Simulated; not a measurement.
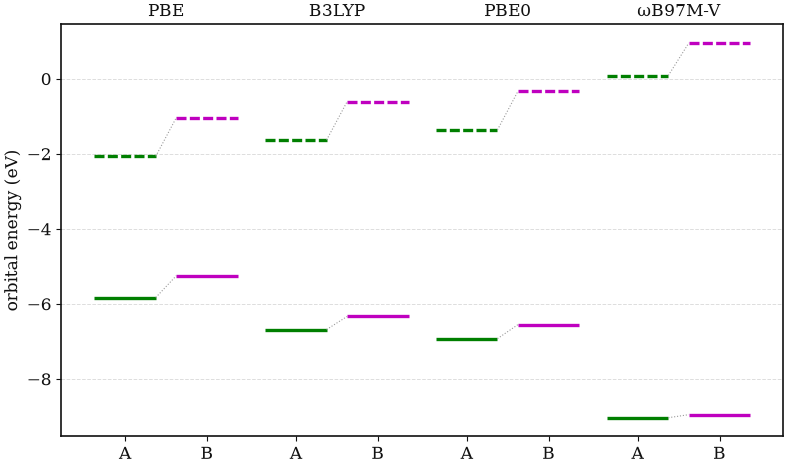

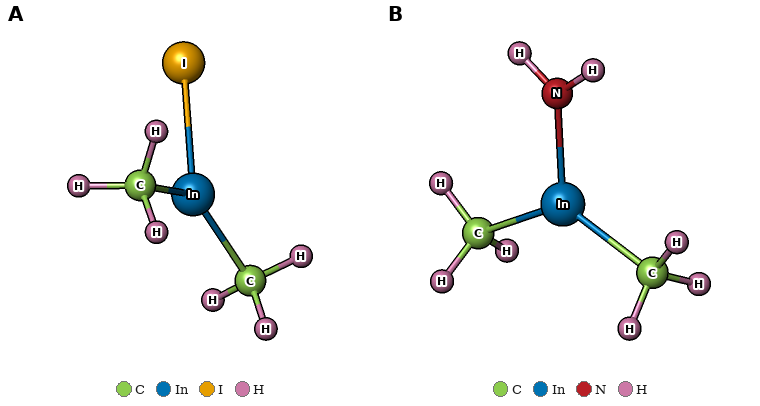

One change: A, C₂H₆IIn (SMILES [CH3][In]([CH3])[I]), becomes B, C₂H₈InN (SMILES [CH3][In]([CH3])[NH2]). I on In is replaced by NH₂. HOMO (solid) and LUMO (dashed) computed in def2-TZVPP at PBE0-D4/def2-TZVP geometries, both minima by their frequencies, gas phase. Empty levels above zero depend strongly on the basis.

Q: What does the change do to HOMO and LUMO?

A: PBE: the HOMO rises by 0.58 eV, the LUMO rises by 1.03 eV, and the separation goes from 3.76 to 4.21 eV. B3LYP: the HOMO rises by 0.35 eV, the LUMO rises by 1.02 eV, and the separation goes from 5.05 to 5.72 eV. PBE0: the HOMO rises by 0.37 eV, the LUMO rises by 1.03 eV, and the separation goes from 5.56 to 6.22 eV. ωB97M-V: the HOMO rises by 0.08 eV, the LUMO rises by 0.87 eV, and the separation goes from 9.12 to 9.90 eV.

Q: Do the functionals agree on the effect?

A: They agree on the direction for both levels; the HOMO shift lies between 0.08 and 0.58 eV and the LUMO shift between 0.87 and 1.03 eV, while the separations themselves differ by up to 5.7 eV between functionals.

Caveats: core potentials past krypton; spin-orbit coupling is left out, and with In and I it can shift these values.
